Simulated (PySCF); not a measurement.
# Run report: Nb, atomic calculation

- system: Nb, configuration 1s2 2s2 2p6 3s2 3p6 3d10 4s2 4p6 4d3 5s1 6s1, multiplicity 6.
- method: unrestricted LC-wPBE, def2-TZVPPD with ECP28, scalar-relativistic core potential (PySCF)

## Input
```python
from pyscf import gto, scf, dft, mp, cc
mol = gto.M(atom="Nb 0 0 0", charge=0, spin=5, symmetry="D2h",
            basis="def2-TZVPPD",
            ecp="def2-TZVPPD")
mf = dft.UKS(mol, xc="LC_WPBE")
mf.irrep_nelec = {'Ag': (3, 1), 'B1g': (1, 0), 'B2g': (1, 0), 'B3g': (1, 0), 'B1u': (1, 1), 'B2u': (1, 1), 'B3u': (1, 1)}
mf.kernel()
```

The script is an equivalent of what the driver set up; the driver started from orbitals of its own, so the log can be shorter than this script's would be, and it computed the properties (radii, ⟨L²⟩, response) afterwards. It held the occupations shell by shell, which the script's counts by irreducible representation don't always enforce.

## Output (extracts)
```
damping factor = 0
level_shift factor = 0
DIIS = <class 'pyscf.scf.diis.CDIIS'>
diis_start_cycle = 1
diis_space = 10
diis_damp = 0
SCF conv_tol = 1e-09
SCF conv_tol_grad = None
number electrons alpha = 9  beta = 4
XC functionals = LC_WPBE
    O. A. Vydrov and G. E. Scuseria.,  J. Chem. Phys. 125, 234109 (2006)
cycle= 1 E= -56.6197870697225  delta_E= -0.00269  |g|= 0.0138  |ddm|= 0.556
cycle= 2 E= -56.6198876121818  delta_E= -0.000101  |g|= 0.00358  |ddm|= 0.0596
cycle= 3 E= -56.6198917028746  delta_E= -4.09e-06  |g|= 0.000797  |ddm|= 0.0261
cycle= 4 E= -56.6198932423738  delta_E= -1.54e-06  |g|= 5.52e-05  |ddm|= 0.00322
cycle= 5 E= -56.6198932451264  delta_E= -2.75e-09  |g|= 3.45e-06  |ddm|= 0.000464
cycle= 6 E= -56.619893245138  delta_E= -1.16e-11  |g|= 2.78e-07  |ddm|= 1.88e-05
converged SCF energy = -56.619893245138  <S^2> = 8.7522052  2S+1 = 6.000735
```

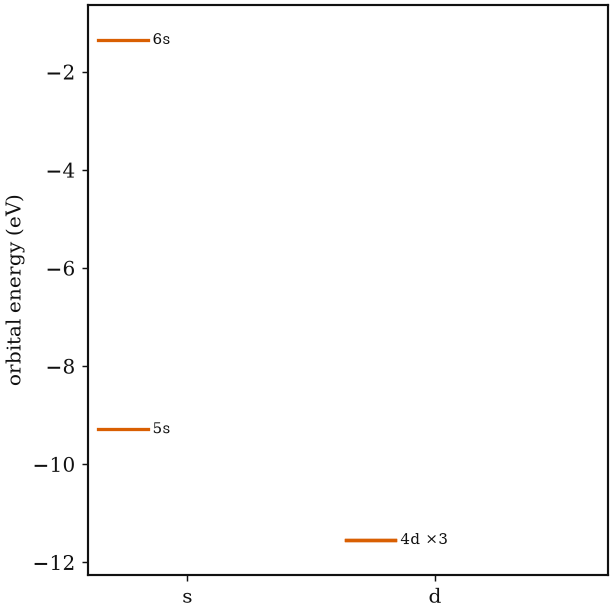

Figure 1. Orbital energies of the mean field, from the top down to −11.5 eV, by angular momentum, α spin at the left of each column and β at the right; ×n counts the orbitals under one label. Empty levels that the record names by l alone aren't drawn. The highest filled orbital is 6s α at −1.35 eV, the lowest empty one d α at −2.29 eV.

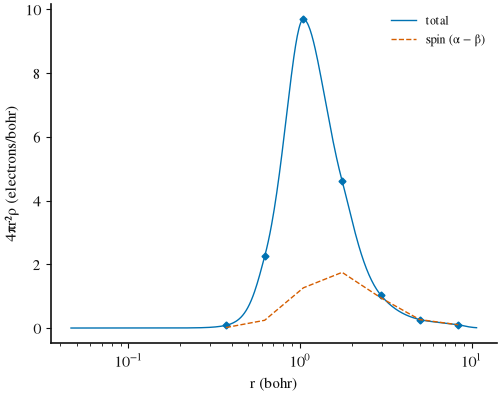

Figure 2. Spherically averaged radial density 4πr²ρ of the mean field (valence electrons alone, under a core potential) and its spin part; markers are the stored points, which are sparse, and the line is a monotone interpolation between them. The largest stored value is 9.69 electrons/bohr at r = 1.0 bohr. Root-mean-square radii of the shells: 4s 1.24, 4p 1.40, 4d 2.12, 5s 3.45, 6s 6.44 bohr.

## Summary

```tsv
quantity	value
outcome	converged
total energy (valence electrons, under a core potential)	−56.619893 hartree
⟨S²⟩	8.752
⟨L²⟩	12.01
SCF iterations	6
hardware	1 CPU thread, shared host
CPU time	0.62 s (integrals apart)
```

## Remarks

The driver held the occupations shell by shell, and empty d levels lie below the filled 6s. The script shown fixes the counts by irreducible representation only, so by itself it can fall to another configuration. This is not the ground configuration of the species.
